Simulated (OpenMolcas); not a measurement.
# A workflow on doublet [NO2]2+

We compute a single-point energy (UHF/STO-3G), then the energy (CASSCF(3,3)/STO-3G), then a single-point energy (CASPT2(3,3)/STO-3G), then the energy (SC-NEVPT2(3,3)/STO-3G), then the energy (MRCI(3,3)/STO-3G) of doublet [NO2]2+. 

The calculation is run with OpenMolcas 26.06.

2 further runs of the same task are left out: 1 for a known fault of the program, 1 set aside as unsound or not needed.

### Step 1. The system as given

[NO2]2+ has 3 atoms, charge +2, and is taken as a doublet. As SMILES of the parent species, `O=[N+]=O`. Geometry: relaxed at GFN2-xTB. That shape belongs to the parent species and isn't relaxed for this state.

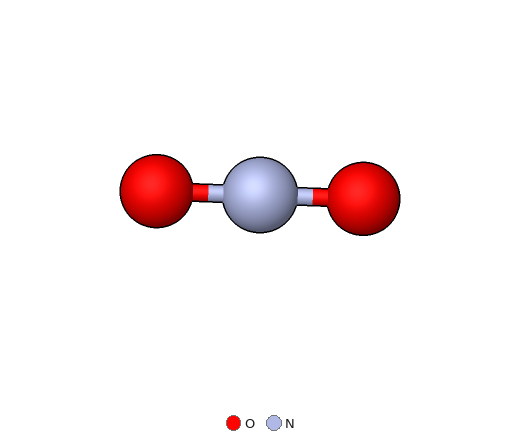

Viewed from a chosen angle; oxygen red, nitrogen light blue.

### Step 2. The energy at UHF/STO-3G (run 1)

Contents of step1.input:

```
&GATEWAY
  BasLib = $CurrDir
  Coord
  3
  angstrom
  O       -0.563200       0.911190      -0.206000
  N       -0.000010      -0.000010       0.000000
  O        0.563210      -0.911180       0.206000
  Basis = STO-3G
  Group = NoSym

&SEWARD

&SCF
  UHF
  Charge = 2
  Spin = 2
  Scramble = 0.25
  PrOrbitals = 1 1
```

The basis set STO-3G is read from a file made from the Basis Set Exchange's data (not shown).

On the command line:

```console
$ export MOLCAS_MEM=1860
$ pymolcas step1.input > step1.log
```

The log of the run:

```text
--- Start Module: gateway ---
[...]
--- Stop Module: gateway /rc=_RC_ALL_IS_WELL_ ---
--- Start Module: seward ---
[...]
      Basis functions           15
--- Stop Module: seward /rc=_RC_ALL_IS_WELL_ ---
--- Start Module: scf ---
[...]
       Convergence after  25 Iterations
[...]
::    Total SCF energy                               -200.0686695280
[...]
      Total spin, S                                     0.5873404121
[...]
      Total electronic charge=   21.000000
      Total            charge=    2.000000
[...]
      Dipole Moment (debye):
      Origin of the operator (angstrom)=    0.0000    0.0000    0.0000
                   X= -2.2556E-05               Y= -1.7989E-05               Z=  4.9263E-06           Total=  2.9268E-05
      Center of Charge (angstrom)
[...]
--- Stop Module: scf /rc=_RC_ALL_IS_WELL_ ---
[...]
```

Wall time 1.7 s (1 thread of Arm Neoverse V2, shared host); peak memory 0.37 GiB.

### Step 3. A single-point energy at CASSCF(3,3)/STO-3G (run 2)

Contents of step2.inp:

```
>>> EXPORT MOLCAS_PRINT=2
&GATEWAY
BasLib = $CurrDir
Coord
3
angstrom
O       -0.563200       0.911190      -0.206000
N       -0.000010      -0.000010       0.000000
O        0.563210      -0.911180       0.206000
Basis = STO-3G
Group = NoSym
&SEWARD
&RASSCF
FileOrb = $CurrDir/step1.UnaOrb
Spin = 2
Nactel = 3 0 0
Inactive = 9
Ras2 = 3
OrbListing = Nothing
OrbAppear = Compact
```

The basis set STO-3G is read from a file made from the Basis Set Exchange's data (not shown).

On the command line:

```console
$ export MOLCAS_MEM=1860
$ pymolcas step2.inp > step2.log
```

The log of the run:

```text
--- Start Module: gateway ---
[...]
--- Stop Module: gateway /rc=_RC_ALL_IS_WELL_ ---
--- Start Module: seward ---
[...]
      Basis functions           15
--- Stop Module: seward /rc=_RC_ALL_IS_WELL_ ---
--- Start Module: rasscf ---
[...]
      Number of active orbitals                  3
[...]
      Spin quantum number                      0.5
[...]
      Active orbitals                            3
[...]
      Number of CSFs                             8
[...]
      Number of root(s) required                 1
[...]
      Convergence after  9 iterations
[...]
      printout of CI-coefficients larger than  0.05 for root  1
      energy=    -200.098232
      conf/sym  111     Coeff  Weight
             1  2u0  -0.96105 0.92362
             4  udu   0.21121 0.04461
             6  uud   0.12194 0.01487
             8  0u2  -0.12999 0.01690
      Natural orbitals and occupation numbers for root  1
      sym 1:   1.906726   1.000000   0.093274
      ************************************************************************************************************************
      *                                                    Final results                                                     *
[...]
::    RASSCF root number  1 Total energy:   -200.09823168
[...]
      Total electronic charge=   21.000000
      Total            charge=    2.000000
[...]
      Dipole Moment (debye):
      Origin of the operator (angstrom)=    0.0000    0.0000    0.0000
                   X= -1.5618E-05               Y= -4.0242E-05               Z= -3.9477E-05           Total=  5.8496E-05
      Center of Charge (angstrom)
[...]
--- Stop Module: rasscf /rc=_RC_ALL_IS_WELL_ ---
[...]
```

Run time: 1.4 s. Hardware: 1 thread of Arm Neoverse V2, shared host; peak memory 0.37 GiB.

### Step 4. A single-point energy at CASPT2(3,3)/STO-3G (run 3)

Contents of step3.inp:

```
&GATEWAY
  BasLib=$CurrDir
  Coord
  3
  angstrom
  O       -0.563200       0.911190      -0.206000
  N       -0.000010      -0.000010       0.000000
  O        0.563210      -0.911180       0.206000
  Basis=STO-3G
  Group=NoSym

&SEWARD

&RASSCF
  FileOrb=$CurrDir/step2.RasOrb
  Spin=2
  Nactel=3 0 0
  Inactive=9
  Ras2=3
  OrbListing=Nothing
  OrbAppear=Compact

&CASPT2
  Imaginary=0.1
  Frozen=3
```

The basis set STO-3G is read from a file made from the Basis Set Exchange's data (not shown).

On the command line:

```console
$ export MOLCAS_MEM=1860
$ pymolcas step3.inp > step3.log
```

The log of the run:

```text
--- Start Module: gateway ---
[...]
--- Stop Module: gateway /rc=_RC_ALL_IS_WELL_ ---
[...]
      Basis functions           15
[...]
--- Start Module: rasscf ---
[...]
      Number of active orbitals                  3
[...]
      Spin quantum number                      0.5
[...]
      Active orbitals                            3
[...]
      Number of CSFs                             8
[...]
      Number of root(s) required                 1
[...]
      Convergence after  4 iterations
[...]
      printout of CI-coefficients larger than  0.05 for root  1
      energy=    -200.098232
      conf/sym  111     Coeff  Weight
             1  2u0  -0.96105 0.92362
             4  udu   0.21121 0.04461
             6  uud   0.12194 0.01487
             8  0u2  -0.12999 0.01690
      Natural orbitals and occupation numbers for root  1
      sym 1:   1.906724   1.000000   0.093276
      ************************************************************************************************************************
      *                                                    Final results                                                     *
[...]
::    RASSCF root number  1 Total energy:   -200.09823168
[...]
      Total electronic charge=   21.000000
      Total            charge=    2.000000
[...]
      Dipole Moment (debye):
      Origin of the operator (angstrom)=    0.0000    0.0000    0.0000
                   X= -2.0137E-05               Y= -2.7903E-05               Z= -1.8621E-05           Total=  3.9125E-05
      Center of Charge (angstrom)
[...]
--- Stop Module: rasscf /rc=_RC_ALL_IS_WELL_ ---
--- Start Module: caspt2 ---
[...]
 ###    WARNING: User changed nr of frozen orbitals.                         ###
 ###############################################################################
[...]
      E2 (Variational):          -0.1703162146
      Total energy:            -200.2685478961
[...]
      Reference weight:           0.92267
[...]
::    CASPT2 Root  1     Total energy:   -200.26854790
[...]
--- Stop Module: caspt2 /rc=_RC_ALL_IS_WELL_ ---
[...]
```

Wall time 1.4 s (1 thread of Arm Neoverse V2, shared host); peak memory 0.37 GiB.

### Step 5. The energy at SC-NEVPT2(3,3)/STO-3G (run 4)

Contents of step4.inp:

```
* NO2 NEVPT2

&gateway
 baslib=$CurrDir
 coord
 3
 angstrom
 O       -0.563200       0.911190      -0.206000
 N       -0.000010      -0.000010       0.000000
 O        0.563210      -0.911180       0.206000
 basis=STO-3G
 group=NoSym

&seward

&rasscf
 fileorb=$CurrDir/step2.RasOrb
 spin=2
 nactel=3 0 0
 inactive=9
 ras2=3
 orblisting=Nothing
 orbappear=Compact

&caspt2
 sc-nevpt2
 frozen=3
```

The basis set STO-3G is read from a file made from the Basis Set Exchange's data (not shown).

On the command line:

```console
$ export MOLCAS_MEM=1860
$ pymolcas step4.inp > step4.log
```

The log of the run:

```text
--- Start Module: gateway ---
[...]
--- Stop Module: gateway /rc=_RC_ALL_IS_WELL_ ---
[...]
      Basis functions           15
[...]
--- Start Module: rasscf ---
[...]
      Number of active orbitals                  3
[...]
      Spin quantum number                      0.5
[...]
      Active orbitals                            3
[...]
      Number of CSFs                             8
[...]
      Number of root(s) required                 1
[...]
      Convergence after  4 iterations
[...]
      printout of CI-coefficients larger than  0.05 for root  1
      energy=    -200.098232
      conf/sym  111     Coeff  Weight
             1  2u0  -0.96105 0.92362
             4  udu   0.21121 0.04461
             6  uud   0.12194 0.01487
             8  0u2  -0.12999 0.01690
      Natural orbitals and occupation numbers for root  1
      sym 1:   1.906724   1.000000   0.093276
      ************************************************************************************************************************
      *                                                    Final results                                                     *
[...]
::    RASSCF root number  1 Total energy:   -200.09823168
[...]
      Total electronic charge=   21.000000
      Total            charge=    2.000000
[...]
      Dipole Moment (debye):
      Origin of the operator (angstrom)=    0.0000    0.0000    0.0000
                   X= -2.0137E-05               Y= -2.7903E-05               Z= -1.8621E-05           Total=  3.9125E-05
      Center of Charge (angstrom)
[...]
--- Stop Module: rasscf /rc=_RC_ALL_IS_WELL_ ---
--- Start Module: caspt2 ---
[...]
 ###    WARNING: User changed nr of frozen orbitals.                         ###
 ###############################################################################
[...]
      E2 (Variational):          -0.1737287868
[...]
      E2 (Variational):          -0.1733375411
      Total energy:            -200.2715692225
[...]
      Reference weight:           0.91978
[...]
::    SC-NEVPT2 Root  1     Total energy:   -200.27156922
[...]
--- Stop Module: caspt2 /rc=_RC_ALL_IS_WELL_ ---
[...]
```

It took 1.4 s on 1 thread of Arm Neoverse V2, shared host; peak memory 0.37 GiB.

### Step 6. A single-point energy at MRCI(3,3)/STO-3G (run 5)

Contents of step5.input:

```
&GATEWAY
BasLib=$CurrDir
Coord
3
angstrom
O       -0.563200       0.911190      -0.206000
N       -0.000010      -0.000010       0.000000
O        0.563210      -0.911180       0.206000
Basis=STO-3G
Group=NoSym
&SEWARD
&RASSCF
FileOrb=$CurrDir/step2.RasOrb
Spin=2
Nactel=3 0 0
Inactive=9
Ras2=3
OrbListing=Nothing
OrbAppear=Compact
&MOTRA
LumOrb
Frozen=3
&GUGA
Electrons=15
Spin=2
Inactive=6
Active=3
CIAll=1
&MRCI
SDCI
```

The basis set STO-3G is read from a file made from the Basis Set Exchange's data (not shown).

On the command line:

```console
$ export MOLCAS_MEM=1860
$ pymolcas step5.input > step5.log
```

The log of the run:

```text
--- Start Module: gateway ---
[...]
--- Stop Module: gateway /rc=_RC_ALL_IS_WELL_ ---
[...]
      Basis functions           15
[...]
      Number of active orbitals                  3
[...]
      Spin quantum number                      0.5
[...]
      Active orbitals                            3
[...]
      Number of CSFs                             8
[...]
      Number of root(s) required                 1
[...]
      Convergence after  4 iterations
[...]
      printout of CI-coefficients larger than  0.05 for root  1
      energy=    -200.098232
      conf/sym  111     Coeff  Weight
             1  2u0  -0.96105 0.92362
             4  udu   0.21121 0.04461
             6  uud   0.12194 0.01487
             8  0u2  -0.12999 0.01690
      Natural orbitals and occupation numbers for root  1
      sym 1:   1.906724   1.000000   0.093276
      ************************************************************************************************************************
      *                                                    Final results                                                     *
[...]
::    RASSCF root number  1 Total energy:   -200.09823168
[...]
      Dipole Moment (debye):
      Origin of the operator (angstrom)=    0.0000    0.0000    0.0000
                   X= -2.0137E-05               Y= -2.7903E-05               Z= -1.8621E-05           Total=  3.9125E-05
      Center of Charge (angstrom)
[...]
      *** WARNING: Default frozen orbitals is overwritten by user input.
      *** Default values:   3
[...]
--- Start Module: guga ---
[...]
--- Stop Module: guga /rc=_RC_ALL_IS_WELL_ ---
--- Start Module: mrci ---
[...]
       (But an ACPF correction will be computed)
       USE THE DEFAULT ACPF G-VALUE GFAC=  0.13333333333333333
[...]
                      CI ENERGY:  -200.27991425
[...]
                ACPF CORRECTION:    -0.01687387
[...]
      Total electronic charge=   21.000000
      Total            charge=    2.000000
[...]
     ACPF CORRECTION:     -0.01687387
[...]
  CI State   1     Total energy:   -200.27991425     QDav:     -0.01975208     QACPF:     -0.01687387
[...]
--- Stop Module: mrci /rc=_RC_ALL_IS_WELL_ ---
[...]
```

Wall time 1.7 s (1 thread of Arm Neoverse V2, shared host); peak memory 0.37 GiB.

### Step 7. What came out

```
                                             quantity          value
                      run 1, UHF/STO-3G: total energy  -200.06867 Eh
run 1, UHF/STO-3G: HOMO energy (highest over α and β)      -36.61 eV
 run 1, UHF/STO-3G: LUMO energy (lowest over α and β)      -21.58 eV
                              run 1, UHF/STO-3G: ⟨S²⟩          0.932
              run 2, CASSCF(3,3)/STO-3G: total energy  -200.09823 Eh
              run 3, CASPT2(3,3)/STO-3G: total energy  -200.26855 Eh
           run 4, SC-NEVPT2(3,3)/STO-3G: total energy  -200.27157 Eh
                run 5, MRCI(3,3)/STO-3G: total energy  -200.27991 Eh
```

⟨S²⟩ (run 1, UHF/STO-3G) is 0.93 where a pure doublet has 0.75: the reference is spin-contaminated. Mulliken charges (run 1, UHF/STO-3G) run from +0.62 on O1 to +0.75 on N2; they depend strongly on the basis. Mulliken charges (run 5, MRCI(3,3)/STO-3G) of the CASSCF density run from +0.62 on O1 to +0.76 on N2.
